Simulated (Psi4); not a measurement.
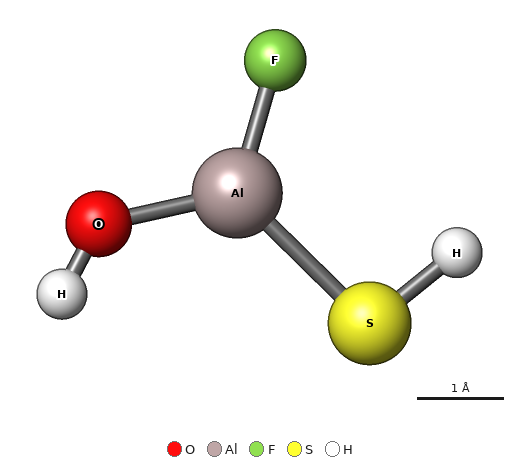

**Figure 1.** The structure (ball-and-stick view, seen on its broad side). Sticks mark near contacts. Bond lengths as drawn: Al–F 1.63 Å, Al–O 1.67 Å, Al–S 2.18 Å, H–O 0.94 Å and H–S 1.33 Å.

## AlH$_{2}$SOF: frequency calculation (part 1 of 3)

System: AlH$_{2}$SOF, SMILES [OH][Al]([F])[SH].
Method: HF/6-31G**, RHF (Psi4 1.11).

The geometry was optimised with hf/6-31G**.

**Input file (calc.dat)**
```
memory 1.6 GB

molecule {
  0 1
  O
  Al 1 r2
  F 2 r3 1 a3
  S 2 r4 3 a4 1 d4
  H 1 r5 2 a5 3 d5
  H 4 r6 2 a6 3 d6

  r2 = 1.672563
  r3 = 1.631034
  a3 = 118.95903
  r4 = 2.1806
  a4 = 118.46481
  d4 = 179.99456
  r5 = 0.938339
  a5 = 130.52726
  d5 = -179.84957
  r6 = 1.329432
  a6 = 96.30405
  d6 = -0.00106
  symmetry c1
}

set {
  basis 6-31G**
  t 298.15
}

frequency('hf')
```

Hardware: 1 thread of Intel Xeon (Granite Rapids), 192 GiB of memory available, shared host.

Launch command:
```bash
psi4 -n 1 calc.dat calc.out
```

**What the program printed**
```
Psi4 1.11 release

gradient() will perform analytic gradient computation.

   => Loading Basis Set <=

    Name: 6-31G**
    Role: ORBITAL
    Keyword: BASIS

         ---------------------------------------------------------
                                   SCF
                              RHF Reference
                        1 Threads,   1525 MiB Core
         ---------------------------------------------------------

  ==> Geometry <==

    Molecular point group: c1
    Full point group: C1

    Geometry (in Angstrom), charge = 0, multiplicity = 1:

       Center              X                  Y                   Z               Mass
    ------------   -----------------  -----------------  -----------------  -----------------
         O            0.000043898626    -0.350293090430    -1.942180657108    15.994914619570
         AL           0.000043898626    -0.350293090430    -0.269617657108    26.981538530000
         F            0.000043898626    -1.777392633437     0.520103055235    18.998403162730
         S           -0.000138111479     1.487247279807     0.904461435041    31.972071174400
         H            0.001916477180     0.362933004440    -2.551922495895     1.007825032230
         H           -0.000234539382     0.898794471453     2.096565761711     1.007825032230

  Running in c1 symmetry.

  Rotational constants: A =      0.21677  B =      0.10293  C =      0.06979 [cm^-1]
  Rotational constants: A =   6498.67799  B =   3085.83393  C =   2092.31745 [MHz]
  Nuclear repulsion =  200.478639675950177

  Charge       = 0
  Multiplicity = 1
  Electrons    = 48
  Nalpha       = 24
  Nbeta        = 24

  ==> Algorithm <==

  SCF Algorithm Type is DF.
  DIIS enabled.
  MOM disabled.
  Fractional occupation disabled.
  Guess Type is SAD.
  Energy threshold   = 1.00e-08
  Density threshold  = 1.00e-08
  Integral threshold = 1.00e-12

  ==> Primary Basis <==

  Basis Set: 6-31G**
    Blend: 6-31G**
    Number of shells: 34
    Number of basis functions: 78
    Number of Cartesian functions: 78
    Spherical Harmonics?: false
    Max angular momentum: 2

   => Loading Basis Set <=

    Name: (6-31G** AUX)
    Role: JKFIT
    Keyword: DF_BASIS_SCF

  ==> Integral Setup <==

  DFHelper Memory: AOs need 0.024 GiB; user supplied 1.118 GiB.
  SCF_SUBTYPE=INCORE selected. In-core MEM_DF algorithm will be used.
  Using in-core AOs.

  ==> MemDFJK: Density-Fitted J/K Matrices <==

    J tasked:                   Yes
    K tasked:                   Yes
    wK tasked:                   No
    Memory [MiB]:              1144
    Algorithm:                 Core
    Schwarz Cutoff:           1E-12
    Mask sparsity (%):       4.0763
    Fitting Condition:        1E-10

   => Auxiliary Basis Set <=

  Basis Set: (6-31G** AUX)
    Blend: CC-PVDZ-JKFIT
    Number of shells: 138
    Number of basis functions: 472
    Number of Cartesian functions: 472
    Spherical Harmonics?: false
    Max angular momentum: 3

  Minimum eigenvalue in the overlap matrix is 5.9525287517E-03.
  Reciprocal condition number of the overlap matrix is 1.0415238127E-03.
    Using symmetric orthogonalization.

  ==> Pre-Iterations <==

  SCF Guess: Superposition of Atomic Densities via on-the-fly atomic UHF (no occupation information).

   -------------------------
    Irrep   Nso     Nmo
   -------------------------
     A         78      78
   -------------------------
    Total      78      78
   -------------------------

  ==> Iterations <==

                           Total Energy        Delta E     RMS |[F,P]|

   @DF-RHF iter SAD:  -813.86030702853827   -8.13860e+02   0.00000e+00
   @DF-RHF iter   1:  -814.92157016400154   -1.06126e+00   7.71267e-03 DIIS/ADIIS
   @DF-RHF iter   2:  -815.02055471406698   -9.89846e-02   4.93759e-03 DIIS/ADIIS
   @DF-RHF iter   3:  -815.06877349546028   -4.82188e-02   4.12344e-04 DIIS/ADIIS
   @DF-RHF iter   4:  -815.06960390906215   -8.30414e-04   1.27218e-04 DIIS/ADIIS
   @DF-RHF iter   5:  -815.06969874514402   -9.48361e-05   3.35360e-05 DIIS
   @DF-RHF iter   6:  -815.06970568563304   -6.94049e-06   1.27728e-05 DIIS
   @DF-RHF iter   7:  -815.06970641091925   -7.25286e-07   2.89765e-06 DIIS
   @DF-RHF iter   8:  -815.06970647304092   -6.21217e-08   7.27107e-07 DIIS
   @DF-RHF iter   9:  -815.06970647860612   -5.56520e-09   1.86644e-07 DIIS
   @DF-RHF iter  10:  -815.06970647898129   -3.75167e-10   4.66067e-08 DIIS
   @DF-RHF iter  11:  -815.06970647900380   -2.25100e-11   1.05851e-08 DIIS
   @DF-RHF iter  12:  -815.06970647900459   -7.95808e-13   2.16678e-09 DIIS
  Energy and wave function converged.

  ==> Post-Iterations <==

    Orbital Energies [Eh]
    ---------------------

    Doubly Occupied:

       1A    -91.942588     2A    -58.511233     3A    -26.265756
       4A    -20.563649     5A     -8.956532     6A     -6.639437
       7A     -6.637978     8A     -6.636568     9A     -4.933264
      10A     -3.249657    11A     -3.248019    12A     -3.247613
      13A     -1.544205    14A     -1.326338    15A     -0.967314
      16A     -0.719514    17A     -0.666241    18A     -0.627463
      19A     -0.625157    20A     -0.575510    21A     -0.527141
      22A     -0.518279    23A     -0.450007    24A     -0.394055

    Virtual:

      25A      0.082858    26A      0.104564    27A      0.146350
      28A      0.167976    29A      0.207241    30A      0.285706
      31A      0.303049    32A      0.313869    33A      0.425023
      34A      0.449141    35A      0.514420    36A      0.547524
      37A      0.567806    38A      0.640543    39A      0.640610
      40A      0.715095    41A      0.800515    42A      0.934449
      43A      0.958494    44A      0.997931    45A      1.000678
      46A      1.108542    47A      1.137381    48A      1.174998
      49A      1.245432    50A      1.336060    51A      1.369695
      52A      1.423423    53A      1.475821    54A      1.525623
      55A      1.571684    56A      1.618046    57A      1.698709
      58A      1.901190    59A      1.951479    60A      2.069934
      61A      2.128908    62A      2.155733    63A      2.222210
      64A      2.275403    65A      2.339434    66A      2.379633
      67A      2.392245    68A      2.411918    69A      2.700625
      70A      2.768733    71A      2.963348    72A      2.988092
      73A      3.083487    74A      3.104136    75A      3.821687
      76A      4.242626    77A      4.374789    78A      4.659265

    Final Occupation by Irrep:
              A
    DOCC [    24 ]
    NA   [    24 ]
    NB   [    24 ]

  @DF-RHF Final Energy:  -815.06970647900459

   => Energetics <=

    Nuclear Repulsion Energy =            200.4786396759501770
    One-Electron Energy =               -1531.5496626988822300
    Two-Electron Energy =                 516.0013165439273735
    Total Energy =                       -815.0697064790045943

Computation Completed

Properties will be evaluated at   0.000000,   0.000000,   0.000000 [a0]

Properties computed using the SCF density matrix

 Multipole Moments:

 ------------------------------------------------------------------------------------
     Multipole            Electronic (a.u.)      Nuclear  (a.u.)        Total (a.u.)
 ------------------------------------------------------------------------------------

 L = 1.  Multiply by 2.5417464519 to convert [e a0] to [Debye]
 Dipole X            :         -0.0000922            0.0014912            0.0013990
 Dipole Y            :         -2.7769869            3.2219743            0.4449874
 Dipole Z            :          0.4066885           -0.6529402           -0.2462517
 Magnitude           :                                                    0.5085819

 ------------------------------------------------------------------------------------

	total time  =          1 seconds =       0.02 minutes

         ------------------------------------------------------------
                                   SCF GRAD
         ------------------------------------------------------------

  ==> Geometry <==

    Molecular point group: c1
    Full point group: C1

    Geometry (in Angstrom), charge = 0, multiplicity = 1:

       Center              X                  Y                   Z               Mass
    ------------   -----------------  -----------------  -----------------  -----------------
         O            0.000043898626    -0.350293090430    -1.942180657108    15.994914619570
         AL           0.000043898626    -0.350293090430    -0.269617657108    26.981538530000
         F            0.000043898626    -1.777392633437     0.520103055235    18.998403162730
         S           -0.000138111479     1.487247279807     0.904461435041    31.972071174400
         H            0.001916477180     0.362933004440    -2.551922495895     1.007825032230
         H           -0.000234539382     0.898794471453     2.096565761711     1.007825032230

  Nuclear repulsion =  200.478639675950177

  ==> Basis Set <==

  Basis Set: 6-31G**
    Blend: 6-31G**
    Number of shells: 34
    Number of basis functions: 78
    Number of Cartesian functions: 78
    Spherical Harmonics?: false
    Max angular momentum: 2

  ==> DFJKGrad: Density-Fitted SCF Gradients <==

    Gradient:                    1
    J tasked:                  Yes
    K tasked:                  Yes
    wK tasked:                  No
    Integrals threads:           1
    Memory [MiB]:             1144
    Schwarz Cutoff:          1E-12
    Fitting Condition:       1E-10

   => Auxiliary Basis Set <=

  Basis Set: (6-31G** AUX)
    Blend: CC-PVDZ-JKFIT
    Number of shells: 138
    Number of basis functions: 472
    Number of Cartesian functions: 472
    Spherical Harmonics?: false
    Max angular momentum: 3

  -Total Gradient:
     Atom            X                  Y                   Z
    ------   -----------------  -----------------  -----------------
       1       -0.000017030166    -0.000013109112     0.000021532720
       2        0.000004281009     0.000000673678    -0.000053665665
       3        0.000003598111    -0.000028064491     0.000046319825
       4       -0.000000157552    -0.000016465737     0.000016724834
       5        0.000011444655     0.000038586236    -0.000018359435
       6       -0.000002136056     0.000018379410    -0.000012552291

	total time  =          0 seconds =       0.00 minutes

  Based on options and gradient (rms=2.33E-05), recommend projecting translations and projecting rotations.
hessian() will perform analytic frequency computation.

   => Loading Basis Set <=

    Name: 6-31G**
    Role: ORBITAL
    Keyword: BASIS

         ---------------------------------------------------------
                                   SCF
                              RHF Reference
                        1 Threads,   1525 MiB Core
         ---------------------------------------------------------

  ==> Geometry <==

    Molecular point group: c1
    Full point group: C1

    Geometry (in Angstrom), charge = 0, multiplicity = 1:

       Center              X                  Y                   Z               Mass
    ------------   -----------------  -----------------  -----------------  -----------------
         O            0.000043898626    -0.350293090430    -1.942180657108    15.994914619570
         AL           0.000043898626    -0.350293090430    -0.269617657108    26.981538530000
         F            0.000043898626    -1.777392633437     0.520103055235    18.998403162730
         S           -0.000138111479     1.487247279807     0.904461435041    31.972071174400
         H            0.001916477180     0.362933004440    -2.551922495895     1.007825032230
         H           -0.000234539382     0.898794471453     2.096565761711     1.007825032230

  Running in c1 symmetry.

  Rotational constants: A =      0.21677  B =      0.10293  C =      0.06979 [cm^-1]
  Rotational constants: A =   6498.67799  B =   3085.83393  C =   2092.31745 [MHz]
  Nuclear repulsion =  200.478639675950149

  Charge       = 0
  Multiplicity = 1
  Electrons    = 48
  Nalpha       = 24
  Nbeta        = 24

  ==> Algorithm <==

  SCF Algorithm Type is DF.
  DIIS enabled.
  MOM disabled.
  Fractional occupation disabled.
  Guess Type is SAD.
  Energy threshold   = 1.00e-08
  Density threshold  = 1.00e-08
  Integral threshold = 1.00e-12

  ==> Primary Basis <==

  Basis Set: 6-31G**
    Blend: 6-31G**
    Number of shells: 34
    Number of basis functions: 78
    Number of Cartesian functions: 78
    Spherical Harmonics?: false
    Max angular momentum: 2

   => Loading Basis Set <=

    Name: (6-31G** AUX)
    Role: JKFIT
    Keyword: DF_BASIS_SCF

  ==> Integral Setup <==

  DFHelper Memory: AOs need 0.024 GiB; user supplied 1.118 GiB.
  SCF_SUBTYPE=INCORE selected. In-core MEM_DF algorithm will be used.
  Using in-core AOs.

  ==> MemDFJK: Density-Fitted J/K Matrices <==

    J tasked:                   Yes
    K tasked:                   Yes
    wK tasked:                   No
    Memory [MiB]:              1144
    Algorithm:                 Core
    Schwarz Cutoff:           1E-12
    Mask sparsity (%):       4.0763
    Fitting Condition:        1E-10

   => Auxiliary Basis Set <=

  Basis Set: (6-31G** AUX)
    Blend: CC-PVDZ-JKFIT
    Number of shells: 138
    Number of basis functions: 472
    Number of Cartesian functions: 472
    Spherical Harmonics?: false
    Max angular momentum: 3
```

Run time: the Psi4 run behind this (6 atoms in its input) took 24 s (wall time) on one thread of Intel Xeon 6975P-C (Granite Rapids). The machine was shared with other jobs, which can slow a run.
